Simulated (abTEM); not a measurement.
# High-resolution microscope picture of PbF₂ along [001]

PbF₂, cubic, space group Fm3̄m (No. 225), with a = 5.961 Å. Simulated picture (abTEM, multislice) for a parallel beam of 200 keV electrons through 18 Å of crystal, with a spherical aberration of 10 µm and a 35 mrad aperture. Underfocus counts as positive. On the right, the intensity at the marked columns in five pictures at separate settings of the focus.

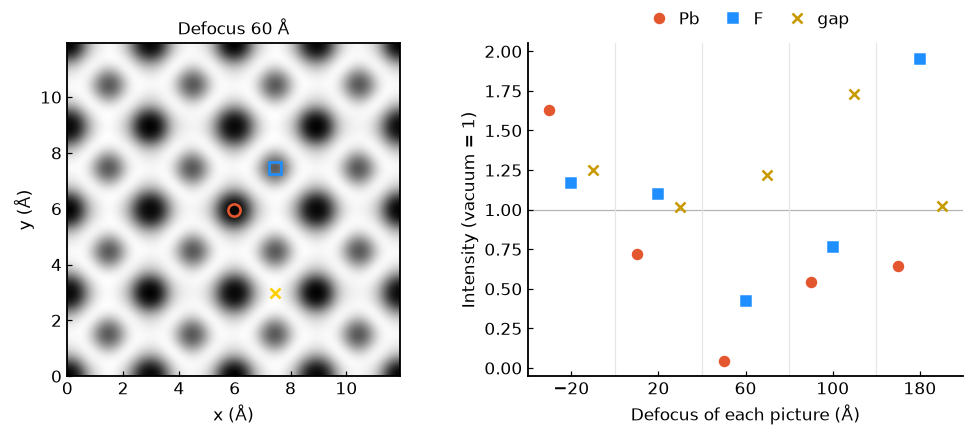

The Pb column is dark at a defocus of 60 Å (0.04 of the vacuum level) and bright at −20 Å (1.63). Whether atoms look dark or bright is a matter of focus, which is why such pictures are read beside a simulation. In the picture shown, the darkest of these places is the Pb column (0.04) and the brightest the gap (1.22).

Cost of the run (abTEM, HRTEM image, PbF2): 3.9 s of wall time on 1 thread of Arm Neoverse V2, shared host.
